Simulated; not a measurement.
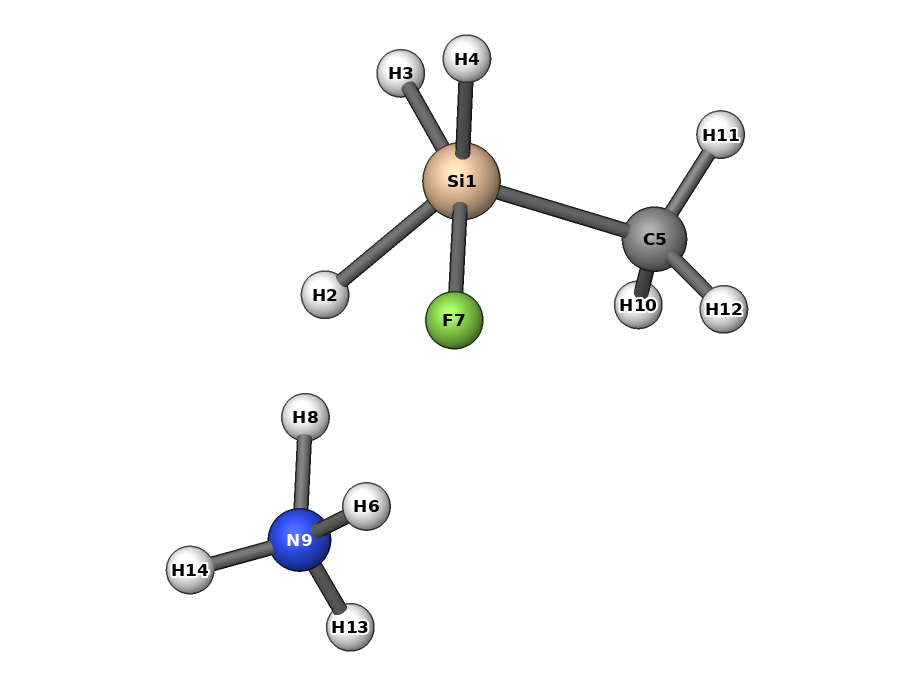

The questions are on Mulliken charges. The geometry was computed by a saddle-point search with PBE0-D4/def2-TZVP. Method: RKS PBE0-D4/def2-TZVP.

List the Mulliken charges.

| atom | value (e) |
| --- | --- |
| Si1 | 0.30 |
| H2 | −0.12 |
| H3 | −0.10 |
| H4 | −0.07 |
| C5 | −0.51 |
| H6 | 0.32 |
| F7 | −0.46 |
| H8 | 0.16 |
| N9 | −0.45 |
| H10 | 0.12 |
| H11 | 0.13 |
| H12 | 0.12 |
| H13 | 0.28 |
| H14 | 0.28 |

Mulliken values depend strongly on the basis set and can even reverse the polarity of a bond.

Time and hardware: the PBE0-D4/def2-TZVP vibrational analysis behind this (14 atoms in its input) took 84 s (wall time) on 8 threads of Arm Neoverse V2. The host was shared, so the time is rough. The program was a development build.
